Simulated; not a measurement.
# Layer-resolved density of states of K/Rh(100)

The density of states of K/Rh(100), projected onto the atoms of each layer (PBE, 6 × 6 k-points in the plane). Symbols along the top name the layers, the dashed line is the Fermi level. The brightest or darkest 1 % of values share one colour.

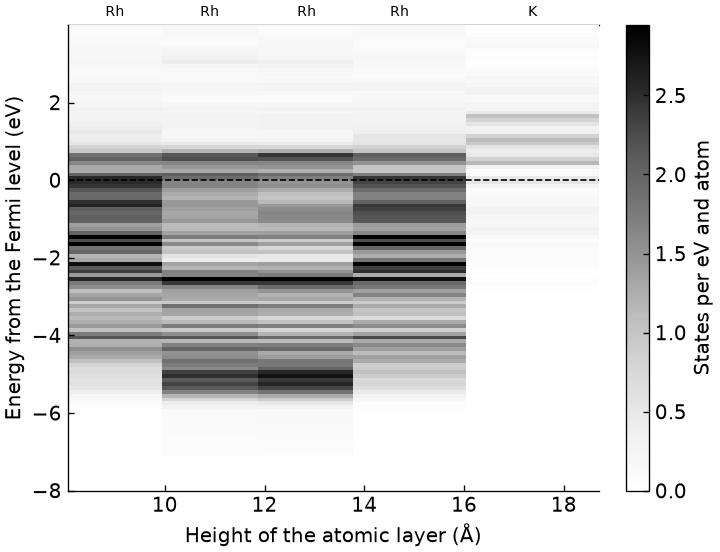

Within 1 eV of the Fermi level the Rh layer at 9.0 Å has the most states, 1.86 per eV and atom, and the K layer at 17.4 Å (one atom a cell, where full layers have four) the fewest, 0.40. There is one K atom to 28.9 Å² of surface. K sits on the upper face alone, in hollows; whether it would rather sit elsewhere isn't told here. The lower face is bare.

Values given without a source come from calculations.

Run time: 4.1 min on 4 threads of Arm Neoverse V1, shared host (relaxation of atoms and DOS, PBE, KRh16, 17 atoms, k-mesh 6×6×1, cutoff 420 eV).
